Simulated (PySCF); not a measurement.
# Core-level calculation of C₃H₉As

The run: core-level calculation of C₃H₉As, SMILES CCC[AsH2]. Method and program: delta-SCF UKS SCAN, pcX-2 on the ionised atom, pcseg-1 elsewhere, non-relativistic (PySCF 2.14.0).

It belongs to a series of runs on one base structure; here: no relativity. Figures and captions count atoms from 1; the log counts them from 0 in places.

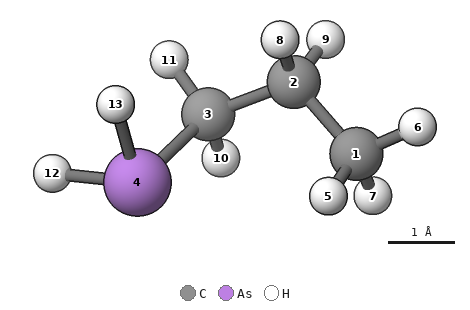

Figure 1. The structure as given in the input (ball-and-stick view, seen at a tilt; atoms are numbered from 1 in the order of the input). Bond lengths as drawn: As–C 1.99 Å, As–H 1.53 Å, C–C 1.52 Å and C–H 1.10 Å.

**The input**
```
{"job": {"kind": "xps", "x2c": false}, "charge": 0, "multiplicity": 1}
C     -1.314953    -0.041084    -1.076456
C     -0.633169    -0.473036     0.213393
C      0.860231    -0.747448     0.074294
As     1.905559     0.866362    -0.432213
H     -0.891590     0.897449    -1.468961
H     -2.392996     0.119363    -0.924839
H     -1.198166    -0.804604    -1.862482
H     -0.793742     0.292644     0.993150
H     -1.120705    -1.387711     0.593785
H      1.038815    -1.490697    -0.720963
H      1.268644    -1.164453     1.005774
H      3.253354     0.301143     0.005107
H      1.707201     1.574967     0.906985
```

The first line tells a small driver script what to run in PySCF; the rest is the geometry in Å.

Run on 1 CPU thread, shared host.

Command:
```bash
OMP_NUM_THREADS=1 python <driver script> task.json out
```

**The program's output**
```
ground state, core basis on atom 0 (C), 145 functions
  cycle   1  E = -2355.48772509  |g| = 4.49e-01
  cycle   2  E = -2355.42117441  |g| = 6.54e-01
  cycle   3  E = -2355.54162849  |g| = 6.39e-02
  cycle   4  E = -2355.54270764  |g| = 3.35e-02
  cycle   5  E = -2355.54301080  |g| = 8.37e-03
  cycle   6  E = -2355.54302823  |g| = 1.60e-03
  cycle   7  E = -2355.54303103  |g| = 5.47e-04
  cycle   8  E = -2355.54303065  |g| = 1.89e-04
  E(ground) = -2355.45085107 Eh
hole in C 1s of atom 0
  cycle   1  E = -2344.31159478  |g| = 1.50e+00
  cycle   2  E = -2343.64595886  |g| = 1.79e+00
  cycle   3  E = -2344.82767266  |g| = 3.15e-01
  cycle   4  E = -2344.86740021  |g| = 7.35e-02
  cycle   5  E = -2344.86947193  |g| = 3.32e-02
  cycle   6  E = -2344.87001595  |g| = 8.91e-03
  cycle   7  E = -2344.87006158  |g| = 3.20e-03
  cycle   8  E = -2344.87006905  |g| = 1.24e-03
  cycle   9  E = -2344.87006948  |g| = 1.03e-03
  cycle  10  E = -2344.87006955  |g| = 2.83e-04
  E(ion) = -2344.77690201 Eh   <S^2> = 0.7679   hole on atom = 1.000   binding energy = 290.453 eV
ground state, core basis on atom 1 (C), 145 functions
  cycle   1  E = -2355.54389508  |g| = 4.23e-02
  cycle   2  E = -2355.54384067  |g| = 2.50e-02
  cycle   3  E = -2355.54394844  |g| = 1.38e-02
  cycle   4  E = -2355.54399624  |g| = 1.39e-03
  cycle   5  E = -2355.54399658  |g| = 4.50e-04
  E(ground) = -2355.45179721 Eh
hole in C 1s of atom 1
  cycle   1  E = -2344.29883042  |g| = 1.51e+00
  cycle   2  E = -2343.56209296  |g| = 1.87e+00
  cycle   3  E = -2344.81684639  |g| = 3.36e-01
  cycle   4  E = -2344.85956736  |g| = 1.04e-01
  cycle   5  E = -2344.86407842  |g| = 5.39e-02
  cycle   6  E = -2344.86558235  |g| = 1.00e-02
  cycle   7  E = -2344.86564085  |g| = 4.60e-03
  cycle   8  E = -2344.86565792  |g| = 1.64e-03
  cycle   9  E = -2344.86566216  |g| = 8.38e-04
  cycle  10  E = -2344.86566214  |g| = 1.67e-04
  E(ion) = -2344.77239421 Eh   <S^2> = 0.7699   hole on atom = 1.000   binding energy = 290.601 eV
ground state, core basis on atom 2 (C), 145 functions
  cycle   1  E = -2355.54438655  |g| = 4.13e-02
  cycle   2  E = -2355.54433297  |g| = 2.27e-02
  cycle   3  E = -2355.54439541  |g| = 1.62e-02
  cycle   4  E = -2355.54445796  |g| = 3.20e-03
  cycle   5  E = -2355.54446116  |g| = 4.49e-04
  E(ground) = -2355.45225176 Eh
hole in C 1s of atom 2
  cycle   1  E = -2344.29442784  |g| = 1.51e+00
  cycle   2  E = -2343.34778045  |g| = 1.97e+00
  cycle   3  E = -2344.81393349  |g| = 3.72e-01
  cycle   4  E = -2344.87006832  |g| = 1.19e-01
  cycle   5  E = -2344.87737526  |g| = 2.79e-02
  cycle   6  E = -2344.87777208  |g| = 1.07e-02
  cycle   7  E = -2344.87783207  |g| = 3.92e-03
  cycle   8  E = -2344.87784214  |g| = 1.15e-03
  cycle   9  E = -2344.87784122  |g| = 7.35e-04
  cycle  10  E = -2344.87784389  |g| = 2.09e-04
  E(ion) = -2344.78443216 Eh   <S^2> = 0.7724   hole on atom = 1.000   binding energy = 290.286 eV
```

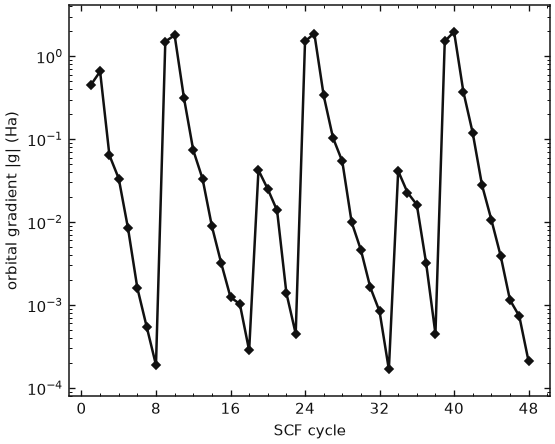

Figure 2. Convergence of the self-consistent field: orbital gradient |g| against the SCF cycle. All cycles printed in the log are drawn one after another.

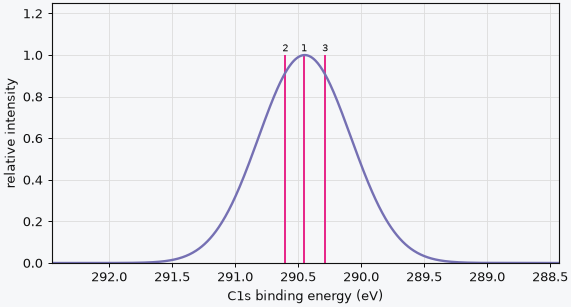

Figure 3. C1s binding energies by ΔSCF of the atoms computed, labelled by atom number, with a Gaussian envelope of 0.8 eV full width. They run from 290.29 eV (atom 3) to 290.60 eV (atom 2).

**Results in brief**

- outcome: converged
- wall time: 14 s
- peak memory: 0.49 GiB

Hardware used: one thread of Arm Neoverse V2. The machine was shared with other jobs.
